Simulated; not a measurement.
# IrPt3: one candidate of a structure search

The task: take a trial cell of IrPt3 to zero force and stress.

Computed with an electronic-structure code (DFT PBE, scalar-relativistic, plane waves, PAW, unless a step's input says otherwise).

### Step 1. The starting structure

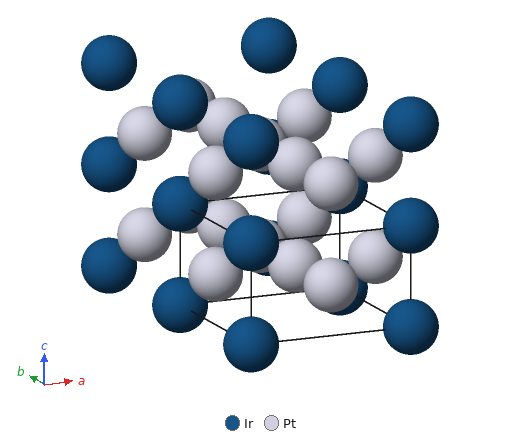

The starting structure, seen slightly off an axis (iridium blue, platinum light grey). 1×2×2 cells are drawn. Atoms on the faces are drawn again on the opposite ones.

As a file:

```
CELL_PARAMETERS angstrom
4.83660 0.00000 0.00000
0.00000 4.83660 0.00000
0.00000 0.00000 2.89117
ATOMIC_POSITIONS crystal
Ir 0.00000 0.00000 0.00000
Pt 0.50000 0.00000 0.50000
Pt 0.00000 0.50000 0.50000
Pt 0.50000 0.50000 0.50000
```

A structure generator made this guess: random cell by space group and Wyckoff sites (P4/mmm, No. 123). The dimensions are guesses.

### Step 2. The guess as it stands, on a coarse mesh

input.yaml

```yaml
crystal:
  lattice:
    - [4.83659875, 0.0, 0.0]
    - [0.0, 4.83659875, 0.0]
    - [0.0, 0.0, 2.89117426]
  atoms:
    - { symbol: Ir, position: [0.0, 0.0, 0.0] }
    - { symbol: Pt, position: [0.5, 0.0, 0.5] }
    - { symbol: Pt, position: [0.0, 0.5, 0.5] }
    - { symbol: Pt, position: [0.5, 0.5, 0.5] }
basis:
  ecutwfc: 420
kpoints:
  mp_grid: { grid: [4, 4, 6] }
hamiltonian:
  xc: pbe
scf:
  occupations: { method: gaussian, width: 0.1 }
  lower_state_search: "off"
output:
  forces: true
  stress: true
  eigenvalues: true
```

The run is started by

```bash
$ dft run input.yaml --threads 1 --pin off --max-ram 2560MiB --backend cpu --events-out ev --progress --plain --runs-dir out
```

What it wrote, cut to the lines that bear on the results:

```text
Warning: RAYON_NUM_THREADS=1 ignored (pool sized by the plan → 1); use --threads N
[...]
Pseudopotentials: kind: paw
Pseudopotential: Ir, paw, valence charge 17, recommended cutoff 420 eV (normal), Ir.paw
Pseudopotential: Pt, paw, valence charge 18, recommended cutoff 420 eV (normal), Pt.paw
Functional definition: PBE
[...]
Crystal: 4 atoms, lattice volume = 67.632 Å³
Basis set: ecut = 420 eV, 1349 PW (Γ), exchange–correlation on 72×72×40 points (8 copies of the dense FFT grid, shifted against one another)
Bands: 43, of which v1, the nominal top of the filled ones, is band 36 counted from 1 (35 counted from 0)
Symmetry: 16 space group operations
Space group: P4/mmm (ITA 123), of the structure as read, at distance tolerance 4.1e-5 Å
[...]
SCF converged after 9 iterations
Free energy (F): -49501.552739 eV
[...]
E sigma→0 (E₀):  -49501.537891 eV
Entropy (-TS):   -0.029697 eV (-7.424 meV/atom)
Fermi energy:    20.154651 eV
[...]
--- Forces (eV/Å), atoms counted from 1 ---
  atom   1  Ir    -0.00000000    -0.00000000     0.00000000
  atom   2  Pt    -0.00000000     0.00000000     0.00000000
  atom   3  Pt     0.00000000     0.00000000     0.00000000
  atom   4  Pt     0.00000000     0.00000000     0.00000000
[...]
--- Stress (GPa, compression-positive) ---
       19.637057       0.000000       0.000000
        0.000000      19.637057       0.000000
        0.000000       0.000000     -26.845557
  P = ⅓ Tr σ = 4.1429 GPa (41.429 kbar)
--- Band table (eV; the first three rows and the last of 24) ---
[...]
```

Wall time 4.1 s (1 thread of Arm Neoverse V1, shared host); peak memory 0.35 GiB.

Read-out: pressure 4.1 GPa, largest force 0.00 eV/Å, gap on this mesh none (metal). A guess like this is first relaxed loosely on the coarse mesh.

(Part 1 of 4 ends here.)
